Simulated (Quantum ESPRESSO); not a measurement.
# Band gap under strain: 1T-SrCl₂ monolayer

Runs of 1T-SrCl₂ monolayer, by PBE in Quantum ESPRESSO; each point is a run of its own.

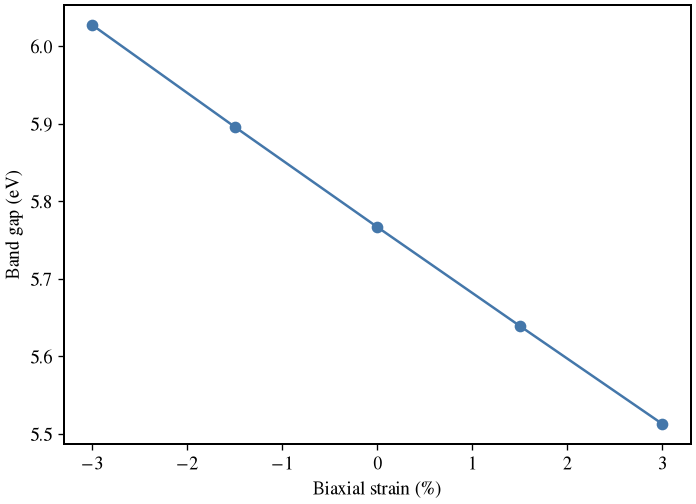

The gap is 5.77 eV in the starting cell, from which the strain counts, 6.03 eV at −3 % and 5.51 eV at +3 %. The gaps are taken between the mesh's k-points, so a finer mesh can make them a little smaller.

| Biaxial strain (%) | Band gap (eV) |
| --- | --- |
| −3 | 6.03 |
| −1.5 | 5.90 |
| 0 | 5.77 |
| 1.5 | 5.64 |
| 3 | 5.51 |

Values given without a source come from calculations.

Run time: 7.5 min on 2 MPI ranks of Arm Neoverse V2, shared host (Quantum ESPRESSO, whole script of 5 runs, PBE, SrCl2, k-mesh 12×12×1, cutoff 40 Ry).

[This study's Quantum ESPRESSO runs used version 7.5.]
